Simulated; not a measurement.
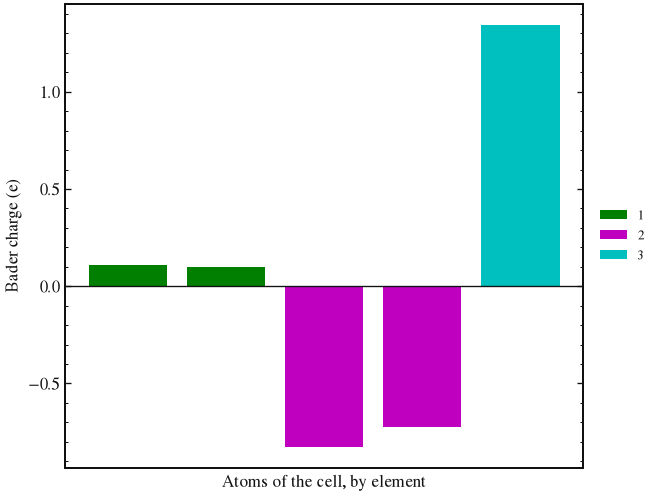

Bader charges of the atoms (positive: electrons lost).

The material is SmSi$_{2}$Ni$_{2}$, space group P1, 5 atoms in the cell, a distorted cell; a = 4.03 Å, b = 3.99 Å, c = 5.59 Å, α = 68.61°, β = 69.47°, γ = 90.26°.

Level of theory: DFT with PBE, PAW plane waves, Ueff = 6.2 eV on Ni d; Ueff = 4.48 eV on Sm f, no spin polarisation, 5×5×4 k mesh, 420 eV cutoff.

Which number is which element?

Answer. 1 is Si; 2 is Ni; 3 is Sm. The Bader charges are Sm +1.34 e, Si +0.10 e and Ni from −0.82 to −0.72 e.

The open f shell carries no moment in this run, so this isn't likely the ground state. This magnetic state lies 1026 meV an atom above the lowest one found. The atoms aren't at rest in this cell (largest force 2.1 eV/Å), so the relaxed material can differ. The cell is at 7 GPa in this functional. Spin-orbit coupling is left out, which matters for Sm.

Cost: the run behind this (5 atoms in its input) needed 13 min (wall time) on one thread (processor not recorded). The program was a development build.
